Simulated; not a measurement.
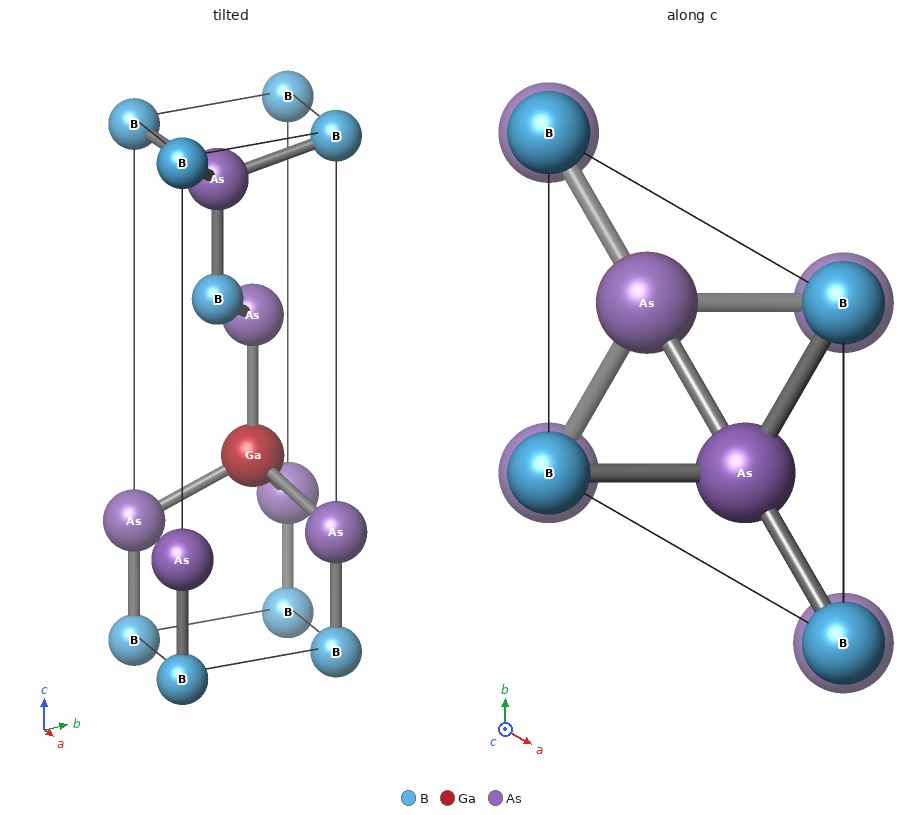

Structure drawing (ball-and-stick), viewed slightly off an axis and along the c axis. The parallelepiped is the conventional unit cell.

GaB2As3, space group P3m1 (No. 156), a = 3.583 Å, b = 3.583 Å, c = 8.926 Å, α = 90.00°, β = 90.00°, γ = 120.00°. Origin of the cell: a structure type filled with these elements by a generator (whether the compound takes this form wasn't checked). Earlier steps of the study may have refined or changed the cell and positions. It was run through an electronic-structure code as a DFT input.

This one geometry was computed with an electronic-structure code (DFT, plane waves, PAW) at five levels of theory: PBE0, PBE with spin-orbit coupling, r2SCAN, HSE06 and PBE. It was relaxed beforehand with r2SCAN.

> Which level gives the highest pressure at this volume, and what does that say about its equilibrium volume?

Highest: PBE with spin-orbit coupling (2.4 GPa) and PBE (2.4 GPa), which points to the largest equilibrium volume. Lowest, with the smallest volume: PBE0 (-0.5 GPa) and HSE06 (-0.3 GPa). Levels within 0.5 GPa of each other can't be told apart.

> How does the band gap change with the level of theory?

PBE with spin-orbit coupling: a gap of 0.08 eV, indirect; PBE: a gap of 0.24 eV, indirect; r2SCAN: a gap of 0.43 eV, indirect; HSE06: a gap of 0.81 eV, indirect; PBE0: a gap of 1.46 eV, indirect.

> Collect the results in a table.

| level | cutoff (eV) | k-mesh of the run's cell | gap (eV) | pressure (GPa) |
| --- | --- | --- | --- | --- |
| PBE0 | 420 | 6×6×2 | 1.46 | -0.5 |
| PBE with spin-orbit coupling | 420 | 12×12×4 | 0.08 | 2.4 |
| r2SCAN | 500 | 12×12×4 | 0.43 | 0.0 |
| HSE06 | 420 | 6×6×2 | 0.81 | -0.3 |
| PBE | 420 | 12×12×4 | 0.24 | 2.4 |

Gaps are taken on the k-mesh, the band path or extra points of each run.

Timing: 5 timed runs behind this (inputs of 6 atoms) took 12 to 87 s of wall time each (median 66 s), on 4 threads of Arm Neoverse V1. Among them: PBE band structure, 12 s; r2SCAN single point, 18 s; PBE0 single point, 85 s; HSE06 single point, 87 s. Launch command: `dft run input.yaml --threads 4 --pin off --max-ram 6451MiB --backend cpu --events-out ev --progress --plain --runs-dir out`. Each time covers all that its run computed. The hosts were shared with other jobs. The program was a development build.
